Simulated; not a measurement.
# The perfect (7,0) C nanotube, part 3 of 3

Wanted: the relaxed geometry and the bands of the (7,0) C nanotube.

DFT PBE, plane waves, PAW; relaxation of a wire's period (the session's first sound run).

So far, band gap (eV): step 3 (bands of the perfect wire) 0.194.

### 6. Strain along the wire, period over the relaxed period 1.02, k-mesh 1×1×14

Level of this step: DFT PBE, plane waves, PAW; relaxation at a fixed period.

The period is set to 1.02 times the relaxed one and the atoms relax within it: strain changes bond lengths and angles, which shifts the bands against each other. Against the first PBE run of this kind, the mesh along the wire has 14 points against 19.

The cell differs from the one that the last finished run ended in (c 4.184 → 4.355 Å).

Contents of input.yaml:

```yaml
crystal:
  lattice:
    - [12.28, 0.0, 0.0]
    - [0.0, 12.143, 0.0]
    - [0.0, 0.0, 4.3545957405]
  atoms:
    - { symbol: C, position: [0.29483642, 0.599906309, 0.000547237] }
    - { symbol: C, position: [0.29483642, 0.400077956, 0.000547237] }
    - { symbol: C, position: [0.449335376, 0.72450122, 0.000543399] }
    - { symbol: C, position: [0.449335376, 0.275483045, 0.000543399] }
    - { symbol: C, position: [0.641980199, 0.68002077, 0.000538234] }
    - { symbol: C, position: [0.641980199, 0.319963495, 0.000538234] }
    - { symbol: C, position: [0.727743968, 0.499992133, 0.000539212] }
    - { symbol: C, position: [0.29483642, 0.599906309, 0.332786096] }
    - { symbol: C, position: [0.29483642, 0.400077956, 0.332786096] }
    - { symbol: C, position: [0.449335376, 0.72450122, 0.332789934] }
    - { symbol: C, position: [0.449335376, 0.275483045, 0.332789934] }
    - { symbol: C, position: [0.641980199, 0.68002077, 0.332795099] }
    - { symbol: C, position: [0.641980199, 0.319963495, 0.332795099] }
    - { symbol: C, position: [0.727743968, 0.499992133, 0.332794121] }
    - { symbol: C, position: [0.272273069, 0.499992133, 0.500539212] }
    - { symbol: C, position: [0.358036838, 0.68002077, 0.500538234] }
    - { symbol: C, position: [0.358036838, 0.319963495, 0.500538234] }
    - { symbol: C, position: [0.550681662, 0.72450122, 0.500543399] }
    - { symbol: C, position: [0.550681662, 0.275483045, 0.500543399] }
    - { symbol: C, position: [0.705180618, 0.599906309, 0.500547237] }
    - { symbol: C, position: [0.705180618, 0.400077956, 0.500547237] }
    - { symbol: C, position: [0.272273069, 0.499992133, 0.832794121] }
    - { symbol: C, position: [0.358036838, 0.68002077, 0.832795099] }
    - { symbol: C, position: [0.358036838, 0.319963495, 0.832795099] }
    - { symbol: C, position: [0.550681662, 0.72450122, 0.832789934] }
    - { symbol: C, position: [0.550681662, 0.275483045, 0.832789934] }
    - { symbol: C, position: [0.705180618, 0.599906309, 0.832786096] }
    - { symbol: C, position: [0.705180618, 0.400077956, 0.832786096] }
kpoints:
  mp_grid: { grid: [1, 1, 14] }
  band_path: { path: ["Γ", Z], npoints: 90 }
scf:
  occupations: { method: fermi_dirac, width: 0.05 }
hamiltonian:
  xc: pbe
relax:
  max_steps: 40
  f_tol: 0.02
output:
  stress: true
```

Started as:

```sh
$ dft run input.yaml --threads 4 --pin off --max-ram 16384MiB --backend cpu --events-out ev --progress --plain --runs-dir out
```

Numbers of over 12 decimals in the logs are rounded to 6 here.

Log:

```text
[...]
Crystal: 28 atoms, lattice volume = 649.340 Å³
Basis set: ecut = 420 eV, 12719 PW (Γ), exchange–correlation on 180×180×60 points (8 copies of the dense FFT grid, shifted against one another)
Bands: 84, of which v1, the nominal top of the filled ones, is band 56 counted from 1 (55 counted from 0)
Symmetry: 8 space group operations
[...]
- { symbol: C, position: [0.641442, 0.320629, 0.00104324] }
    - { symbol: C, position: [0.726869, 0.499992, 0.00104441] }
    - { symbol: C, position: [0.295622, 0.599533, 0.332281] }
[...]
- { symbol: C, position: [0.550491, 0.723679, 0.832284] }
    - { symbol: C, position: [0.550491, 0.276305, 0.832284] }
    - { symbol: C, position: [0.704395, 0.599533, 0.832281] }
    - { symbol: C, position: [0.704395, 0.400451, 0.832281] }
[key lines of the parts left out:]
SCF converged after 3 iterations
Free energy (F): -7018.807028 eV
Fermi energy:    -0.405338 eV
P = ⅓ Tr σ = -2.4352 GPa (-24.352 kbar)
```

The job ended after 86 s (4 threads of Arm Neoverse V1, shared host; peak memory 2.9 GiB).

Relaxation path:

```tsv
step	energy less that of the first step (eV)	largest force component (eV/Å)
1	0.0000	0.1904
2	-0.0143	0.0825
3	-0.0155	0.0177
4	-0.0155	0.0178
```

The run keeps the 8 symmetry operations that it works with, so distortions that break them were not tested.

The atoms that moved most (Å):

```tsv
atom	dx	dy	dz	length
C15	0.011	0.000	0.002	0.011
C22	0.011	0.000	-0.002	0.011
C7	-0.011	0.000	0.002	0.011
C14	-0.011	0.000	-0.002	0.011
C21	-0.010	0.005	0.002	0.011
C28	-0.010	0.005	-0.002	0.011
C20	-0.010	-0.005	0.002	0.011
C27	-0.010	-0.005	-0.002	0.011
```

Final coordinates:

```xyz
28
Lattice="12.2800 0.0000 0.0000 0.0000 12.1430 0.0000 0.0000 0.0000 4.3546" Properties=species:S:1:pos:R:3
C     3.6302    7.2801    0.0046
C     3.6302    4.8627    0.0046
C     5.5202    8.7876    0.0046
C     5.5202    3.3552    0.0046
C     7.8769    8.2494    0.0045
C     7.8769    3.8934    0.0045
C     8.9260    6.0714    0.0045
C     3.6302    7.2801    1.4469
C     3.6302    4.8627    1.4469
C     5.5202    8.7876    1.4470
C     5.5202    3.3552    1.4470
C     7.8769    8.2494    1.4470
C     7.8769    3.8934    1.4470
C     8.9260    6.0714    1.4470
C     3.3543    6.0714    2.1818
C     4.4033    8.2494    2.1818
C     4.4033    3.8934    2.1818
C     6.7600    8.7876    2.1819
C     6.7600    3.3552    2.1819
C     8.6500    7.2801    2.1819
C     8.6500    4.8627    2.1819
C     3.3543    6.0714    3.6243
C     4.4033    8.2494    3.6243
C     4.4033    3.8934    3.6243
C     6.7600    8.7876    3.6243
C     6.7600    3.3552    3.6243
C     8.6500    7.2801    3.6242
C     8.6500    4.8627    3.6242
```

The gap is 0.374 eV, against 0.194 eV under PBE at the relaxed period.

### 7. At a strained period, period over the relaxed period 1.04, k-mesh 1×1×14

The period is set to 1.04 times the relaxed one and the atoms relax within it: strain changes bond lengths and angles, which shifts the bands against each other. Against the first PBE run of this kind, the mesh along the wire has 14 points against 19.

The cell differs from the one that the last finished run ended in (c 4.355 → 4.440 Å).

input.yaml: that of step 6 with these lines changed.

```diff
@@ -4,3 +4,3 @@
     - [0.0, 12.143, 0.0]
-    - [0.0, 0.0, 4.3545957405]
+    - [0.0, 0.0, 4.4399799707]
   atoms:
```

Log:

```text
[...]
Crystal: 28 atoms, lattice volume = 662.072 Å³
Basis set: ecut = 420 eV, 12987 PW (Γ), exchange–correlation on 180×180×60 points (8 copies of the dense FFT grid, shifted against one another)
Bands: 84, of which v1, the nominal top of the filled ones, is band 56 counted from 1 (55 counted from 0)
Symmetry: 8 space group operations
[...]
- { symbol: C, position: [0.641029, 0.321168, 0.00145943] }
    - { symbol: C, position: [0.726217, 0.499992, 0.00146053] }
    - { symbol: C, position: [0.296212, 0.599238, 0.331864] }
[...]
- { symbol: C, position: [0.550342, 0.722998, 0.831867] }
    - { symbol: C, position: [0.550342, 0.276986, 0.831867] }
    - { symbol: C, position: [0.703805, 0.599238, 0.831864] }
    - { symbol: C, position: [0.703805, 0.400746, 0.831864] }
[key lines of the parts left out:]
SCF converged after 4 iterations
Free energy (F): -7017.949972 eV
Fermi energy:    -0.558171 eV
P = ⅓ Tr σ = -4.7060 GPa (-47.060 kbar)
```

Elapsed: 93 s, on 4 threads; peak memory 3 GiB; 6.1 min of CPU time.

Step by step:

```tsv
step	energy less that of the first step (eV)	largest force component (eV/Å)
1	0.0000	0.2961
2	-0.0456	0.1214
3	-0.0484	0.0334
4	-0.0486	0.0005
```

Forces are held to the 8 operations that the run works with; a distortion that breaks them can't arise in this run.

The atoms that moved most (Å):

```tsv
atom	dx	dy	dz	length
C15	0.019	0.000	0.004	0.019
C22	0.019	0.000	-0.004	0.019
C7	-0.019	0.000	0.004	0.019
C14	-0.019	0.000	-0.004	0.019
C28	-0.017	0.008	-0.004	0.019
C21	-0.017	0.008	0.004	0.019
C27	-0.017	-0.008	-0.004	0.019
C20	-0.017	-0.008	0.004	0.019
```

The relaxed structure:

```cif
data_structure
_symmetry_space_group_name_H-M 'P 1'
_symmetry_Int_Tables_number 1
_cell_length_a 12.2800
_cell_length_b 12.1430
_cell_length_c 4.4400
_cell_angle_alpha 90.000
_cell_angle_beta 90.000
_cell_angle_gamma 90.000
_cell_volume 662.07
loop_
_atom_site_label
_atom_site_type_symbol
_atom_site_fract_x
_atom_site_fract_y
_atom_site_fract_z
_atom_site_occupancy
C1 C 0.29621 0.59924 0.00147 1
C2 C 0.29621 0.40075 0.00147 1
C3 C 0.44968 0.72300 0.00147 1
C4 C 0.44968 0.27699 0.00147 1
C5 C 0.64103 0.67882 0.00146 1
C6 C 0.64103 0.32117 0.00146 1
C7 C 0.72622 0.49999 0.00146 1
C8 C 0.29621 0.59924 0.33186 1
C9 C 0.29621 0.40075 0.33186 1
C10 C 0.44968 0.72300 0.33187 1
C11 C 0.44968 0.27699 0.33187 1
C12 C 0.64103 0.67882 0.33187 1
C13 C 0.64103 0.32117 0.33187 1
C14 C 0.72622 0.49999 0.33187 1
C15 C 0.27380 0.49999 0.50146 1
C16 C 0.35899 0.67882 0.50146 1
C17 C 0.35899 0.32117 0.50146 1
C18 C 0.55034 0.72300 0.50147 1
C19 C 0.55034 0.27699 0.50147 1
C20 C 0.70380 0.59924 0.50147 1
C21 C 0.70380 0.40075 0.50147 1
C22 C 0.27380 0.49999 0.83187 1
C23 C 0.35899 0.67882 0.83187 1
C24 C 0.35899 0.32117 0.83187 1
C25 C 0.55034 0.72300 0.83187 1
C26 C 0.55034 0.27699 0.83187 1
C27 C 0.70380 0.59924 0.83186 1
C28 C 0.70380 0.40075 0.83186 1
```

Electronic bands along the path, in eV, zero at the Fermi level; v1 is the highest filled band, c1 the lowest empty one:

```tsv
point	v4	v3	v2	v1	c1	c2	c3	c4
Γ	-0.45	-0.45	-0.29	-0.29	0.25	0.86	0.86	1.02
Z	-1.67	-1.67	-1.67	-1.67	2.80	2.80	2.81	2.81
```

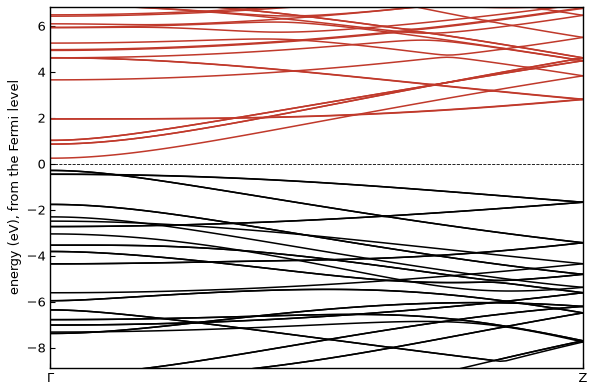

Electronic bands along the path; lines of filled and empty bands in two colours.

The gap is 0.533 eV, against 0.194 eV under PBE at the relaxed period.

### 8. At a strained period, period over the relaxed period 1.06, k-mesh 1×1×14

The period is set to 1.06 times the relaxed one and the atoms relax within it: strain changes bond lengths and angles, which shifts the bands against each other. Against the first PBE run of this kind, the mesh along the wire has 14 points against 19.

The cell differs from the one that the last finished run ended in (c 4.440 → 4.525 Å).

input.yaml: that of step 7 with these lines changed.

```diff
@@ -4,3 +4,3 @@
     - [0.0, 12.143, 0.0]
-    - [0.0, 0.0, 4.4399799707]
+    - [0.0, 0.0, 4.5253642009]
   atoms:
```

Log:

```text
[...]
Crystal: 28 atoms, lattice volume = 674.804 Å³
Basis set: ecut = 420 eV, 13243 PW (Γ), exchange–correlation on 180×180×64 points (8 copies of the dense FFT grid, shifted against one another)
Bands: 84, of which v1, the nominal top of the filled ones, is band 56 counted from 1 (55 counted from 0)
Symmetry: 8 space group operations
[...]
- { symbol: C, position: [0.640666, 0.321630, 0.00161004] }
    - { symbol: C, position: [0.725635, 0.499992, 0.00161122] }
    - { symbol: C, position: [0.296735, 0.598982, 0.331712] }
[...]
- { symbol: C, position: [0.550211, 0.722420, 0.831716] }
    - { symbol: C, position: [0.550211, 0.277564, 0.831716] }
    - { symbol: C, position: [0.703282, 0.598982, 0.831712] }
    - { symbol: C, position: [0.703282, 0.401002, 0.831712] }
[key lines of the parts left out:]
SCF converged after 5 iterations
Free energy (F): -7016.582269 eV
Fermi energy:    -0.635803 eV
P = ⅓ Tr σ = -6.7322 GPa (-67.322 kbar)
```

Run time: 1.7 min. Hardware: 4 threads; peak memory 3 GiB; 6.6 min of CPU time.

The gap is 0.595 eV, against 0.194 eV under PBE at the relaxed period.

### 9. Comparing the runs

Times are for 4 threads of Arm Neoverse V1, shared host. The series side by side:

```tsv
no.	period over the relaxed period	k-mesh	free energy less the lowest (eV)	pressure (GPa)	band gap (eV)	time	memory (GiB)
1	0.96	1×1×15	0.9808	5.460	0	89 s	2.8
2	0.98	1×1×15	0.01859	2.626	0	91 s	2.8
3	1.02	1×1×14	0	-2.435	0.3741	86 s	2.9
4	1.04	1×1×14	0.8571	-4.706	0.5328	93 s	3.0
5	1.06	1×1×14	2.225	-6.732	0.5947	1.7 min	3.0
```

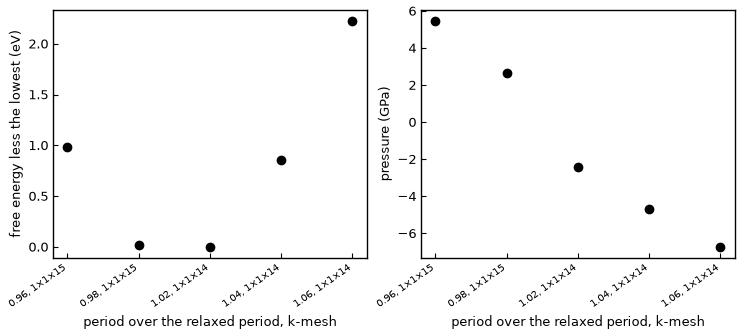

The series as plots.

### 10. Summary of results

| Property | Result |
| --- | --- |
| cell length, PBE | 4.269 Å |
| gap, PBE | 0.194 eV |
| gap, period scaled by 0.96 | none |
| gap, period scaled by 0.98 | none |
| gap, period scaled by 1.02 | 0.374 eV |
| gap, period scaled by 1.04 | 0.533 eV |
| gap, period scaled by 1.06 | 0.595 eV |

In words: Under PBE the cell's length is 4.27 Å, and a gap of 0.19 eV makes it a semiconductor. Strain matters: under PBE the gap goes from 0.19 eV to 0 eV at 0.96 times the period, 0 eV at 0.98 times the period, 0.374 eV at 1.02 times the period, 0.533 eV at 1.04 times the period and 0.595 eV at 1.06 times the period. Where the gap is under about 0.35 eV, the smearing of 0.05 eV partly fills the band edges in the SCF.

[Logs are printed without paths, hosts, clocks, repeated set-up lines and the standing remarks that a program may print on its own settings, such as how far it seeks lower states.]

[Hosts, paths, dates, database ids (printed as entryN), source tags and the programs' standing remarks are cut or masked in the printed files.]
